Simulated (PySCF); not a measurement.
# C2H7AlFN: the cost of one run

Programs: PySCF 2.14.0, with density-fitted response routines of our own. Each step states its level of theory. These are calculated values for one molecule in the gas phase, unless marked as measured. Atoms count from 0, in the outputs and in this text.

## 1. Starting geometry

12 atoms, charge 0, multiplicity 1; geometry from: GFN2-xTB. The atoms were then displaced at random by about 0.01 Å, so the start is not that level's minimum.

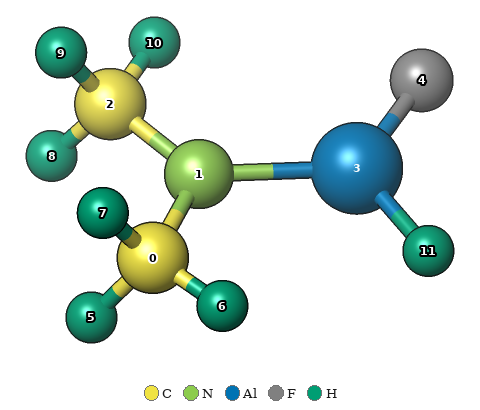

As it starts; carbon yellow, nitrogen green, aluminium blue, fluorine grey, hydrogen teal, atoms numbered.

## 2. Geometry optimisation at PBE0-D3(BJ)/def2-SVP

What the job is given:

```
{"job": {"xc": "PBE0", "basis": "def2-SVP", "d3": "d3bj", "grid": 1, "shake": 0.01, "kind": "geom"}, "charge": 0, "multiplicity": 1}
C     -0.833970    -1.113390    -0.003090
N      0.049960     0.036390    -0.004880
C     -0.644750     1.320690     0.030750
Al     1.851290    -0.276560    -0.050160
F      2.965350     0.893060    -0.060660
H     -1.519770    -1.056580    -0.882650
H     -0.256080    -2.008570    -0.040640
H     -1.460820    -1.096310     0.889510
H     -1.277810     1.458240    -0.813530
H     -1.242790     1.410820     0.951970
H      0.111350     2.117550     0.051800
H      2.297730    -1.713610    -0.077460
```

On the command line:

```sh
> OMP_NUM_THREADS=1 python probes_run.py task.json out
```

The driver reads the jobs from task.json and runs them one after another.

**Question.** How long does this first job take on 1 thread of Arm Neoverse V1, shared host, and how much memory does it need?

About 64 s, with a peak of 0.45 GiB.
